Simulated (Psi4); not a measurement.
## Single-point calculation, with input and output: COSe

- system: COSe, multiplicity 3, SMILES O=C=[Se]
- method: SVWN5/def2-TZVP, UKS (Psi4 1.11)

The geometry is that of the parent species in another charge or spin state. The geometry comes from this level: PBE0-D4/def2-TZVP.

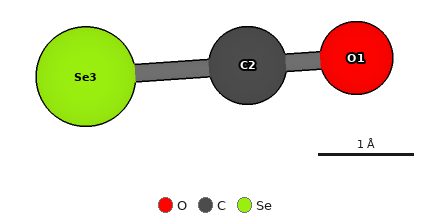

The structure as given in the input (ball-and-stick view, seen at an oblique angle; atoms are numbered from 1 in the order of the input).

Input file (cose.in):
```
memory 2200 MB

molecule {
  0 3
  O     -0.819960     0.994920    -0.346520
  C     -0.114120     0.138480    -0.048230
  Se     0.934090    -1.133390     0.394750
  symmetry c1
}

set globals {
  basis                def2-TZVP
  reference            uks
  puream               true
  e_convergence        1e-09
  d_convergence        1e-08
  scf_type             pk
  dft_radial_points    99
  dft_spherical_points 590
  maxiter              100
}

energy_value, wavefunction = energy('scf', dft_functional={"name": "SVWN5", "x_functionals": {"LDA_X": {}}, "c_functionals": {"LDA_C_VWN": {}}}, return_wfn=True)
print_variables()
```

Command:
```bash
psi4 -i cose.in -o cose.out -n 1
```

The program's output:
```
Psi4 1.11 release

   => Loading Basis Set <=

    Name: DEF2-TZVP
    Role: ORBITAL
    Keyword: BASIS

         ---------------------------------------------------------
                                   SCF
                              UKS Reference
                        1 Threads,   2098 MiB Core
         ---------------------------------------------------------

  ==> Geometry <==

    Molecular point group: c1
    Full point group: C_inf_v

    Geometry (in Angstrom), charge = 0, multiplicity = 3:

       Center              X                  Y                   Z               Mass
    ------------   -----------------  -----------------  -----------------  -----------------
         O            0.000005170455     0.000000846267     2.242765415292    15.994914619570
         C            0.000005170455     0.000000846267     1.093558513425    12.000000000000
         SE          -0.000001811220    -0.000000296449    -0.613084033024    79.916521800000

  Running in c1 symmetry.

  Rotational constants: A = ************  B =      0.13503  C =      0.13503 [cm^-1]
  Rotational constants: A = ************  B =   4048.11015  C =   4048.11015 [MHz]
  Nuclear repulsion =  135.757233553286994

  Charge       = 0
  Multiplicity = 3
  Electrons    = 48
  Nalpha       = 25
  Nbeta        = 23

  ==> Algorithm <==

  SCF Algorithm Type is PK.
  DIIS enabled.
  MOM disabled.
  Fractional occupation disabled.
  Guess Type is SAD.
  Energy threshold   = 1.00e-09
  Density threshold  = 1.00e-08
  Integral threshold = 1.00e-12

  ==> Primary Basis <==

  Basis Set: DEF2-TZVP
    Blend: DEF2-TZVP
    Number of shells: 38
    Number of basis functions: 110
    Number of Cartesian functions: 127
    Spherical Harmonics?: true
    Max angular momentum: 3

  ==> DFT Potential <==

   => LibXC <=

    Version 7.1.2

   => Composite Functional: SVWN5 <=

    Slater exchange
    Vosko, Wilk & Nusair (VWN5)

    Deriv               =              1
    GGA                 =          FALSE
    Meta                =          FALSE

    Exchange Hybrid     =          FALSE
    MP2 Hybrid          =          FALSE

   => Exchange Functionals <=

    1.0000         XC_LDA_X

   => Correlation Functionals <=

    1.0000     XC_LDA_C_VWN

   => LibXC Density Thresholds  <==

    XC_LDA_C_VWN:  1.00E-15
    XC_LDA_X:  1.00E-15

   => Molecular Quadrature <=

    Radial Scheme          =       TREUTLER
    Pruning Scheme         =           NONE
    Nuclear Scheme         =       TREUTLER

    Blocking Scheme        =         OCTREE
    BS radius alpha        =              1
    Pruning alpha          =              1
    Radial Points          =             99
    Spherical Points       =            590
    Total Points           =         165649
    Total Blocks           =           1305
    Max Points             =            256
    Max Functions          =            107
    Weights Tolerance      =       1.00E-15

  ==> Integral Setup <==

  Using in-core PK algorithm.
   Calculation information:
      Number of atoms:                   3
      Number of AO shells:              38
      Number of primitives:             79
      Number of atomic orbitals:       127
      Number of basis functions:       110

      Integral cutoff                 1.00e-12
      Number of threads:                 1

  Performing in-core PK
  Using 37277130 doubles for integral storage.
  We computed 246561 shell quartets total.
  Whereas there are 274911 unique shell quartets.

  ==> DiskJK: Disk-Based J/K Matrices <==

    J tasked:                  Yes
    K tasked:                   No
    wK tasked:                  No
    Memory [MiB]:             1465
    Schwarz Cutoff:          1E-12

  Cached 100.0% of DFT collocation blocks in 0.105 [GiB].

  Minimum eigenvalue in the overlap matrix is 7.9875463311E-04.
  Reciprocal condition number of the overlap matrix is 1.5068174731E-04.
    Using symmetric orthogonalization.

  ==> Pre-Iterations <==

  SCF Guess: Superposition of Atomic Densities via on-the-fly atomic UHF (no occupation information).

   -------------------------
    Irrep   Nso     Nmo
   -------------------------
     A        110     110
   -------------------------
    Total     110     110
   -------------------------

  ==> Iterations <==

                        Total Energy        Delta E     RMS |[F,P]|

   @UKS iter SAD: -2508.17472691561761   -2.50817e+03   0.00000e+00
   @UKS iter   1: -2509.67661210724464   -1.50189e+00   1.98812e-02 ADIIS/DIIS
   @UKS iter   2: -2508.31274668563401    1.36387e+00   2.64459e-02 ADIIS/DIIS
   @UKS iter   3: -2509.76657342807084   -1.45383e+00   1.11974e-02 ADIIS/DIIS
   @UKS iter   4: -2510.47498069367521   -7.08407e-01   1.13018e-03 ADIIS/DIIS
   @UKS iter   5: -2510.46855711469516    6.42358e-03   1.46884e-03 ADIIS/DIIS
   @UKS iter   6: -2510.48801303376194   -1.94559e-02   5.82323e-04 ADIIS/DIIS
   @UKS iter   7: -2510.49139226327134   -3.37923e-03   4.46575e-04 ADIIS/DIIS
   @UKS iter   8: -2510.49422556644276   -2.83330e-03   1.84172e-04 ADIIS/DIIS
   @UKS iter   9: -2510.49455426443046   -3.28698e-04   8.57732e-05 DIIS
   @UKS iter  10: -2510.49461067815719   -5.64137e-05   5.04094e-05 DIIS
   @UKS iter  11: -2510.49464209410326   -3.14159e-05   2.48992e-05 DIIS
   @UKS iter  12: -2510.49465106865728   -8.97455e-06   7.73711e-06 DIIS
   @UKS iter  13: -2510.49465196602205   -8.97365e-07   1.23672e-06 DIIS
   @UKS iter  14: -2510.49465198822418   -2.22021e-08   2.57029e-07 DIIS
   @UKS iter  15: -2510.49465198899907   -7.74889e-10   1.89669e-08 DIIS
   @UKS iter  16: -2510.49465198900089   -1.81899e-12   6.66274e-09 DIIS
  Energy and wave function converged.

  ==> Post-Iterations <==

   Electrons on quadrature grid:
      Nalpha   =   25.0000000070 ; deviation = 7.013e-09
      Nbeta    =   23.0000000025 ; deviation = 2.510e-09
      Ntotal   =   48.0000000095 ; deviation = 9.522e-09

   @Spin Contamination Metric:   2.213551067E-03
   @S^2 Expected:                2.000000000E+00
   @S^2 Observed:                2.002213551E+00
   @S   Expected:                1.000000000E+00
   @S   Observed:                1.000000000E+00

    Orbital Energies [Eh]
    ---------------------

    Alpha Occupied:

       1A   -451.387320     2A    -57.400096     3A    -51.610302
       4A    -51.608662     5A    -51.605826     6A    -18.667617
       7A     -9.868250     8A     -7.581594     9A     -5.593329
      10A     -5.590922    11A     -5.581318    12A     -2.054965
      13A     -2.053871    14A     -2.046424    15A     -2.044572
      16A     -2.043084    17A     -1.028449    18A     -0.746615
      19A     -0.488773    20A     -0.429511    21A     -0.426085
      22A     -0.418543    23A     -0.303715    24A     -0.280350
      25A     -0.083568

    Alpha Virtual:

      26A     -0.070766    27A     -0.036398    28A      0.048241
      29A      0.101200    30A      0.151134    31A      0.161198
      32A      0.175369    33A      0.176191    34A      0.204287
      35A      0.212974    36A      0.228186    37A      0.313772
      38A      0.325567    39A      0.355428    40A      0.451516
      41A      0.514895    42A      0.519891    43A      0.575245
      44A      0.591093    45A      0.592170    46A      0.676094
      47A      0.782226    48A      0.855881    49A      0.866939
      50A      1.027766    51A      1.027882    52A      1.074811
      53A      1.159288    54A      1.175103    55A      1.206000
      56A      1.206003    57A      1.220144    58A      1.221057
      59A      1.248185    60A      1.258299    61A      1.272671
      62A      1.306513    63A      1.317672    64A      1.320598
      65A      1.497267    66A      1.524585    67A      1.525549
      68A      1.662007    69A      1.675920    70A      1.915181
      71A      2.024007    72A      2.031744    73A      2.147176
      74A      2.304386    75A      2.545370    76A      2.545478
      77A      2.775542    78A      2.782517    79A      2.798229
      80A      2.799265    81A      2.833625    82A      2.834914
      83A      2.909671    84A      2.917288    85A      2.918623
      86A      3.241920    87A      3.276237    88A      3.276920
      89A      3.466871    90A      3.471683    91A      3.483818
      92A      3.667953    93A      3.673753    94A      3.904150
      95A      4.491591    96A      4.991233    97A      4.991241
      98A      5.381355    99A      5.381613   100A      6.121686
     101A      6.122075   102A      6.226984   103A      6.233705
     104A      6.378753   105A      6.603657   106A      6.610541
     107A      6.929945   108A      7.310726   109A     22.593816
     110A     43.647145

    Beta Occupied:

       1A   -451.385556     2A    -57.398810     3A    -51.607619
       4A    -51.607052     5A    -51.604877     6A    -18.655316
       7A     -9.858443     8A     -7.578929     9A     -5.589225
      10A     -5.587566    11A     -5.579740    12A     -2.049969
      13A     -2.048145    14A     -2.043149    15A     -2.041089
      16A     -2.039927    17A     -1.008506    18A     -0.719766
      19A     -0.465160    20A     -0.409286    21A     -0.404929
      22A     -0.384558    23A     -0.266445

    Beta Virtual:

      24A     -0.255907    25A     -0.054448    26A     -0.034237
      27A     -0.016592    28A      0.061817    29A      0.110377
      30A      0.167285    31A      0.172359    32A      0.201974
      33A      0.203571    34A      0.220516    35A      0.228564
      36A      0.237779    37A      0.333860    38A      0.343142
      39A      0.367416    40A      0.463993    41A      0.524505
      42A      0.530944    43A      0.594816    44A      0.614034
      45A      0.615492    46A      0.691332    47A      0.791699
      48A      0.876855    49A      0.889530    50A      1.057552
      51A      1.059087    52A      1.092711    53A      1.184376
      54A      1.192419    55A      1.245531    56A      1.245673
      57A      1.248388    58A      1.248518    59A      1.263848
      60A      1.284322    61A      1.294744    62A      1.331940
      63A      1.332695    64A      1.344682    65A      1.517620
      66A      1.547309    67A      1.548293    68A      1.685835
      69A      1.696977    70A      1.933577    71A      2.040728
      72A      2.053307    73A      2.162936    74A      2.324903
      75A      2.578932    76A      2.578943    77A      2.794460
      78A      2.811851    79A      2.828357    80A      2.828588
      81A      2.869816    82A      2.869974    83A      2.930223
      84A      2.936796    85A      2.949043    86A      3.265175
      87A      3.300210    88A      3.301362    89A      3.490499
      90A      3.492076    91A      3.496378    92A      3.684482
      93A      3.702059    94A      3.919404    95A      4.511732
      96A      5.019782    97A      5.019786    98A      5.404311
      99A      5.404428   100A      6.161213   101A      6.161340
     102A      6.245496   103A      6.263293   104A      6.398375
     105A      6.622367   106A      6.639480   107A      6.948118
     108A      7.322442   109A     22.608940   110A     43.663287

    Final Occupation by Irrep:
              A
    DOCC [    23 ]
    SOCC [     2 ]
    NA   [    25 ]
    NB   [    23 ]

  @UKS Final Energy: -2510.49465198900089

   => Energetics <=

    Nuclear Repulsion Energy =            135.7572335532869943
    One-Electron Energy =               -3765.7690374256826544
    Two-Electron Energy =                1216.3033153357969240
    DFT Exchange-Correlation Energy =     -96.7861634524020644
    Empirical Dispersion Energy =           0.0000000000000000
    VV10 Nonlocal Energy =                  0.0000000000000000
    Total Energy =                      -2510.4946519890008858

  UHF NO Occupations:
  HONO-2 :   23  A 1.9995336
  HONO-1 :   24  A 1.0000000
  HONO-0 :   25  A 1.0000000
  LUNO+0 :   26  A 0.0004664
  LUNO+1 :   27  A 0.0002486
  LUNO+2 :   28  A 0.0001651
  LUNO+3 :   29  A 0.0000975

Computation Completed

Properties will be evaluated at   0.000000,   0.000000,   0.000000 [a0]

Properties computed using the SCF density matrix

 Multipole Moments:

 ------------------------------------------------------------------------------------
     Multipole            Electronic (a.u.)      Nuclear  (a.u.)        Total (a.u.)
 ------------------------------------------------------------------------------------

 L = 1.  Multiply by 2.5417464519 to convert [e a0] to [Debye]
 Dipole X            :         -0.0000229            0.0000204           -0.0000025
 Dipole Y            :         -0.0000044            0.0000033           -0.0000011
 Dipole Z            :         -7.6872737            6.9137847           -0.7734890
 Magnitude           :                                                    0.7734890

 ------------------------------------------------------------------------------------

	total time  =         20 seconds =       0.33 minutes

  Variable Map:
  ----------------------------------------------------------------------------
  "CURRENT ENERGY"              =>   -2510.494651989001
  "CURRENT REFERENCE ENERGY"    =>   -2510.494651989001
  "DD SOLVATION ENERGY"         =>       0.000000000000
  "DFT FUNCTIONAL TOTAL ENERGY" =>   -2510.494651989001
  "DFT TOTAL ENERGY"            =>   -2510.494651989001
  "DFT VV10 ENERGY"             =>       0.000000000000
  "DFT XC ENERGY"               =>     -96.786163452402
  "GRID ELECTRONS ALPHA"        =>      25.000000007013
  "GRID ELECTRONS BETA"         =>      23.000000002510
  "GRID ELECTRONS TOTAL"        =>      48.000000009522
  "NUCLEAR REPULSION ENERGY"    =>     135.757233553287
  "ONE-ELECTRON ENERGY"         =>   -3765.769037425683
  "PCM POLARIZATION ENERGY"     =>       0.000000000000
  "PE ENERGY"                   =>       0.000000000000
  "SCF ITERATION ENERGY"        =>   -2510.494651989001
  "SCF ITERATIONS"              =>      16.000000000000
  "SCF TOTAL ENERGY"            =>   -2510.494651989001
  "TWO-ELECTRON ENERGY"         =>    1216.303315335797
  "XC GRID RADIAL POINTS"       =>      99.000000000000
  "XC GRID SPHERICAL POINTS"    =>     590.000000000000
  "XC GRID TOTAL POINTS"        =>  165649.000000000000

  Array Variable Map:
  ----------------------------------------------------------------------------
  "CURRENT DIPOLE"              =>      -0.000002469041 ... -0.773488994261 1 by 3
  "SCF DIPOLE"                  =>      -0.000002469041 ... -0.773488994261 1 by 3
  "SCF TOTAL ENERGIES"          =>   -2508.174726915618 ... -2510.494651989001 1 by 17

    Psi4 run time: 0:00:20.86
```

Key numbers:

| quantity | value |
| --- | --- |
| outcome | converged |
| total energy | −2510.494652 hartree |
| basis functions | 110 |
| ⟨S²⟩ | 2.002 |
| dipole moment | 1.97 D |
| hardware | 1 thread of AMD EPYC (Zen 3), 128 GiB of memory available, shared host |
| wall time | 23 s |
| peak memory | 0.62 GiB |
